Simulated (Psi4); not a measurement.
# Geometry relaxation, with input and output: SiH₄ (part 1 of 3)

SiH₄, SMILES [SiH4], computed with MP2/pcseg-1, RHF (Psi4 1.11).

The geometry comes from this level: PBE0-D4/def2-TZVP.

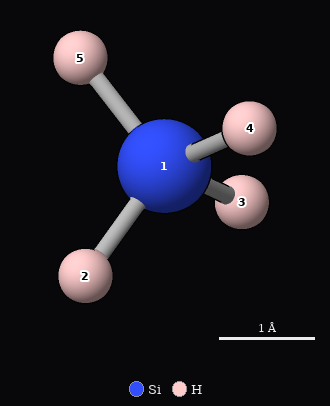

*The structure as given in the input (ball-and-stick view, seen at a tilt; atoms are numbered from 1 in the order of the input).*

Bond lengths as drawn: H–Si 1.48 Å.

### Input file (calc.py)
```python
import psi4

psi4.set_memory('1600 MB')
psi4.set_num_threads(1)
psi4.core.set_output_file('run.log', False)

mol = psi4.geometry("""
0 1
Si     0.000000     0.000000    -0.000100
H      0.967600    -0.688400     0.890900
H     -1.331000     0.044900     0.656000
H     -0.105100    -0.740300    -1.282600
H      0.468500     1.383800    -0.264200
""")

psi4.set_options({
    'geom_maxiter': 60,
    'freeze_core': True,
})

e_tot, wfn = psi4.optimize("mp2/pcseg-1", molecule=mol, return_wfn=True)
print(f'total energy {e_tot:.8f} hartree = {e_tot * 27.211386:.5f} eV')
print(mol.to_string(dtype='xyz', units='Angstrom'))
for k, v in sorted(psi4.core.scalar_variables().items()):
    print(f'{k:45s} {v:18.10f}')
```

Run as:
```bash
python calc.py
```

### What the program printed
```
gradient() will perform analytic gradient computation.
    SCF Algorithm Type (re)set to DF.

   => Loading Basis Set <=

    Name: PCSEG-1
    Role: ORBITAL
    Keyword: BASIS

         ---------------------------------------------------------
                                   SCF
                              RHF Reference
                        1 Threads,   1525 MiB Core
         ---------------------------------------------------------

  ==> Geometry <==

    Molecular point group: c1
    Full point group: C1

    Geometry (in Angstrom), charge = 0, multiplicity = 1:

       Center              X                  Y                   Z               Mass
    ------------   -----------------  -----------------  -----------------  -----------------
         SI           0.000000000000     0.000000000000    -0.000015743219    27.976926534650
         H            0.967600000000    -0.688400000000     0.890984256781     1.007825032230
         H           -1.331000000000     0.044900000000     0.656084256781     1.007825032230
         H           -0.105100000000    -0.740300000000    -1.282515743219     1.007825032230
         H            0.468500000000     1.383800000000    -0.264115743219     1.007825032230

  Running in c1 symmetry.

  Rotational constants: A =      2.84607  B =      2.84604  C =      2.84571 [cm^-1]
  Rotational constants: A =  85323.15486  B =  85321.99254  C =  85312.20167 [MHz]
  Nuclear repulsion =   21.270588269772578

  Charge       = 0
  Multiplicity = 1
  Electrons    = 18
  Nalpha       = 9
  Nbeta        = 9

  ==> Algorithm <==

  SCF Algorithm Type is DF.
  DIIS enabled.
  MOM disabled.
  Fractional occupation disabled.
  Guess Type is SAD.
  Energy threshold   = 1.00e-10
  Density threshold  = 1.00e-10
  Integral threshold = 1.00e-12

  ==> Primary Basis <==

  Basis Set: PCSEG-1
    Blend: PCSEG-1
    Number of shells: 20
    Number of basis functions: 38
    Number of Cartesian functions: 39
    Spherical Harmonics?: true
    Max angular momentum: 2

   => Loading Basis Set <=

    Name: (PCSEG-1 AUX)
    Role: JKFIT
    Keyword: DF_BASIS_SCF

  ==> Integral Setup <==

  DFHelper Memory: AOs need 0.003 GiB; user supplied 1.118 GiB.
  SCF_SUBTYPE=INCORE selected. In-core MEM_DF algorithm will be used.
  Using in-core AOs.

  ==> MemDFJK: Density-Fitted J/K Matrices <==

    J tasked:                   Yes
    K tasked:                   Yes
    wK tasked:                   No
    Memory [MiB]:              1144
    Algorithm:                 Core
    Schwarz Cutoff:           1E-12
    Mask sparsity (%):       0.0000
    Fitting Condition:        1E-10

   => Auxiliary Basis Set <=

  Basis Set: (PCSEG-1 AUX)
    Blend: DEF2-UNIVERSAL-JKFIT
    Number of shells: 62
    Number of basis functions: 200
    Number of Cartesian functions: 235
    Spherical Harmonics?: true
    Max angular momentum: 4

  Minimum eigenvalue in the overlap matrix is 1.0545241095E-02.
  Reciprocal condition number of the overlap matrix is 2.4667072393E-03.
    Using symmetric orthogonalization.

  ==> Pre-Iterations <==

  SCF Guess: Superposition of Atomic Densities via on-the-fly atomic UHF (no occupation information).

   -------------------------
    Irrep   Nso     Nmo
   -------------------------
     A         38      38
   -------------------------
    Total      38      38
   -------------------------

  ==> Iterations <==

                           Total Energy        Delta E     RMS |[F,P]|

   @DF-RHF iter SAD:  -290.71885213207486   -2.90719e+02   0.00000e+00
   @DF-RHF iter   1:  -291.19952543433328   -4.80673e-01   3.12428e-03 DIIS/ADIIS
   @DF-RHF iter   2:  -291.22072890444917   -2.12035e-02   9.85766e-04 DIIS/ADIIS
   @DF-RHF iter   3:  -291.22322892005815   -2.50002e-03   1.83097e-04 DIIS/ADIIS
   @DF-RHF iter   4:  -291.22332755820304   -9.86381e-05   2.28489e-05 DIIS
   @DF-RHF iter   5:  -291.22332865665919   -1.09846e-06   1.70601e-06 DIIS
   @DF-RHF iter   6:  -291.22332866278373   -6.12454e-09   1.96738e-07 DIIS
   @DF-RHF iter   7:  -291.22332866284381   -6.00835e-11   9.01015e-09 DIIS
   @DF-RHF iter   8:  -291.22332866284376    5.68434e-14   5.12789e-10 DIIS
   @DF-RHF iter   9:  -291.22332866284376    0.00000e+00   5.64967e-11 DIIS
  Energy and wave function converged.

  ==> Post-Iterations <==

    Orbital Energies [Eh]
    ---------------------

    Doubly Occupied:

       1A    -68.750663     2A     -6.120306     3A     -4.235488
       4A     -4.235488     5A     -4.235487     6A     -0.729004
       7A     -0.485556     8A     -0.485531     9A     -0.485514

    Virtual:

      10A      0.136317    11A      0.136332    12A      0.136340
      13A      0.201143    14A      0.313903    15A      0.313906
      16A      0.313906    17A      0.413632    18A      0.648038
      19A      0.648073    20A      0.648086    21A      0.731941
      22A      0.766889    23A      0.766892    24A      1.217884
      25A      1.217932    26A      1.217943    27A      2.059600
      28A      2.059603    29A      2.059616    30A      2.273310
      31A      2.273358    32A      2.273411    33A      2.351333
      34A      2.351353    35A      2.523314    36A      2.876177
      37A      2.876208    38A      2.876246

    Final Occupation by Irrep:
              A
    DOCC [     9 ]
    NA   [     9 ]
    NB   [     9 ]

  @DF-RHF Final Energy:  -291.22332866284376

   => Energetics <=

    Nuclear Repulsion Energy =             21.2705882697725777
    One-Electron Energy =                -445.4617599703682913
    Two-Electron Energy =                 132.9678430377519760
    Total Energy =                       -291.2233286628437554

Computation Completed

Properties will be evaluated at   0.000000,   0.000000,   0.000000 [a0]

Properties computed using the SCF density matrix

 Multipole Moments:

 ------------------------------------------------------------------------------------
     Multipole            Electronic (a.u.)      Nuclear  (a.u.)        Total (a.u.)
 ------------------------------------------------------------------------------------

 L = 1.  Multiply by 2.5417464519 to convert [e a0] to [Debye]
 Dipole X            :         -0.0000019            0.0000000           -0.0000019
 Dipole Y            :         -0.0000111            0.0000000           -0.0000111
 Dipole Z            :         -0.0006837            0.0004094           -0.0002743
 Magnitude           :                                                    0.0002745

 ------------------------------------------------------------------------------------

	total time  =          0 seconds =       0.00 minutes

  //>>>>>>>>>>>>>>>>>>>>>>>>>>>>>>>>>>>//
  //               DFMP2               //
  //<<<<<<<<<<<<<<<<<<<<<<<<<<<<<<<<<<<//

   => Loading Basis Set <=

    Name: (PCSEG-1 AUX)
    Role: RIFIT
    Keyword: DF_BASIS_MP2

	 --------------------------------------------------------
	                          DF-MP2
	      2nd-Order Density-Fitted Moller-Plesset Theory
	              RMP2 Wavefunction,   1 Threads

	 --------------------------------------------------------

   => Auxiliary Basis Set <=

  Basis Set: (PCSEG-1 AUX)
    Blend: DEF2-SVP-RI
    Number of shells: 44
    Number of basis functions: 118
    Number of Cartesian functions: 133
    Spherical Harmonics?: true
    Max angular momentum: 3

	 --------------------------------------------------------
	                 NBF =    38, NAUX =   118
	 --------------------------------------------------------
	   CLASS    FOCC     OCC    AOCC    AVIR     VIR    FVIR
	   PAIRS       5       9       4      29      29       0
	 --------------------------------------------------------

  DFHelper Memory: AOs need 0.003 GiB; user supplied 1.118 GiB.
  SCF_SUBTYPE=INCORE selected. In-core MEM_DF algorithm will be used.
  Using in-core AOs.

         ------------------------------------------------------------
                                     CPHF
         ------------------------------------------------------------

  ==> Geometry <==

    Molecular point group: c1
    Full point group: C1

    Geometry (in Angstrom), charge = 0, multiplicity = 1:

       Center              X                  Y                   Z               Mass
    ------------   -----------------  -----------------  -----------------  -----------------
         SI           0.000000000000     0.000000000000    -0.000015743219    27.976926534650
         H            0.967600000000    -0.688400000000     0.890984256781     1.007825032230
         H           -1.331000000000     0.044900000000     0.656084256781     1.007825032230
         H           -0.105100000000    -0.740300000000    -1.282515743219     1.007825032230
         H            0.468500000000     1.383800000000    -0.264115743219     1.007825032230

  Nuclear repulsion =   21.270588269772578
  Reference energy  = -291.223328662843755

  ==> Basis Set <==

  Basis Set: PCSEG-1
    Blend: PCSEG-1
    Number of shells: 20
    Number of basis functions: 38
    Number of Cartesian functions: 39
    Spherical Harmonics?: true
    Max angular momentum: 2

   Number of roots    =         1
   Preconditioning    =    JACOBI
   Convergence cutoff =     1E-06
   Maximum iterations =       100

   => Auxiliary Basis Set <=

  Basis Set: (PCSEG-1 AUX)
    Blend: DEF2-UNIVERSAL-JKFIT
    Number of shells: 62
    Number of basis functions: 200
    Number of Cartesian functions: 235
    Spherical Harmonics?: true
    Max angular momentum: 4

  ==> CPHF Iterations <==

  => Iterations <=

             Iter  Converged  Remaining    Residual
  CGR           1          0          1   2.961E-02
  CGR           2          0          1   4.462E-03
  CGR           3          0          1   5.350E-04
  CGR           4          0          1   3.281E-05
  CGR           5          0          1   2.168E-06
  CGR           6          1          0   1.111E-07

    CGRSolver converged.

  ==> DFCorrGrad: Density-Fitted Correlated Gradients <==

    Integrals threads:           1
    Memory [GiB]:            1.118
    Schwarz Cutoff:          0E+00
    Fitting Condition:       1E-10

   => Auxiliary Basis Set <=

  Basis Set: (PCSEG-1 AUX)
    Blend: DEF2-UNIVERSAL-JKFIT
    Number of shells: 62
    Number of basis functions: 200
    Number of Cartesian functions: 235
    Spherical Harmonics?: true
    Max angular momentum: 4

	-----------------------------------------------------------
	 ==================> DF-MP2 Energies <====================
	-----------------------------------------------------------
	 Reference Energy          =    -291.2233286628437554 [Eh]
	 Singles Energy            =      -0.0000000000000000 [Eh]
	 Same-Spin Energy          =      -0.0101490144760994 [Eh]
	 Opposite-Spin Energy      =      -0.0963240017826938 [Eh]
	 Correlation Energy        =      -0.1064730162587931 [Eh]
	 Total Energy              =    -291.3298016791025589 [Eh]
	-----------------------------------------------------------
	 ================> DF-SCS-MP2 Energies <==================
	-----------------------------------------------------------
	 SCS Same-Spin Scale       =       0.3333333333333333 [-]
	 SCS Opposite-Spin Scale   =       1.2000000000000000 [-]
	 SCS Same-Spin Energy      =      -0.0033830048253665 [Eh]
	 SCS Opposite-Spin Energy  =      -0.1155888021392325 [Eh]
	 SCS Correlation Energy    =      -0.1189718069645990 [Eh]
	 SCS Total Energy          =    -291.3423004698083787 [Eh]
	-----------------------------------------------------------

  -Total Gradient:
     Atom            X                  Y                   Z
    ------   -----------------  -----------------  -----------------
       1       -0.000002954825    -0.000017546174    -0.000037598680
       2        0.001710571086    -0.001219745832     0.001589468197
       3       -0.002359559779     0.000076082403     0.001175573859
       4       -0.000186423834    -0.001311202905    -0.002263274090
       5        0.000838367353     0.002472412508    -0.000464169286

	total time  =          1 seconds =       0.02 minutes

    			-----------------------------------------

    			 OPTKING 3.0: for geometry optimizations

    			        with contributions from

    			-----------------------------------------

	                            ===> Fragment 1 <==

	 Z (Atomic Numbers)          Masses                          Geom
	      14.000000            27.976927          0.00000000  0.00000000 -0.00002975
	       1.000000             1.007825          1.82849900 -1.30088746  1.68371623
	       1.000000             1.007825         -2.51522547  0.08484870  1.23981956
	       1.000000             1.007825         -0.19861022 -1.39896425 -2.42360351
	       1.000000             1.007825          0.88533669  2.61500301 -0.49910642

	 - Coordinate -           - BOHR/RAD -       - ANG/DEG -
	 R(1,2)           =         2.805480           1.484596
	 R(1,3)           =         2.805492           1.484602
	 R(1,4)           =         2.805398           1.484553
	 R(1,5)           =         2.805555           1.484636
	 B(2,1,3)         =         1.910403         109.458025
	 B(2,1,4)         =         1.910694         109.474699
	 B(2,1,5)         =         1.910588         109.468618
	 B(3,1,4)         =         1.910702         109.475160
	 B(3,1,5)         =         1.910642         109.471743
	 B(4,1,5)         =         1.910770         109.479077
	 O(2,1,3,4)       =         0.955452          54.743357
	 O(2,1,3,5)       =        -0.955588         -54.751146
	 O(2,1,4,5)       =         0.955233          54.730806
	 O(3,1,2,4)       =        -0.955448         -54.743127
	 O(3,1,2,5)       =         0.955560          54.749583
	 O(3,1,4,5)       =        -0.955170         -54.727219
	 O(4,1,2,3)       =         0.955302          54.734791
	 O(4,1,2,5)       =        -0.955141         -54.725577
	 O(4,1,3,5)       =         0.955106          54.723553
	 O(5,1,2,3)       =        -0.955468         -54.744286
	 O(5,1,2,4)       =         0.955195          54.728616
	 O(5,1,3,4)       =        -0.955136         -54.725261
```

Cost: the Psi4 run behind this (5 atoms in its input) took 3.3 s of wall time on one thread of Intel Xeon Platinum 8488C (Sapphire Rapids). The host was shared with other jobs, which can slow a run.
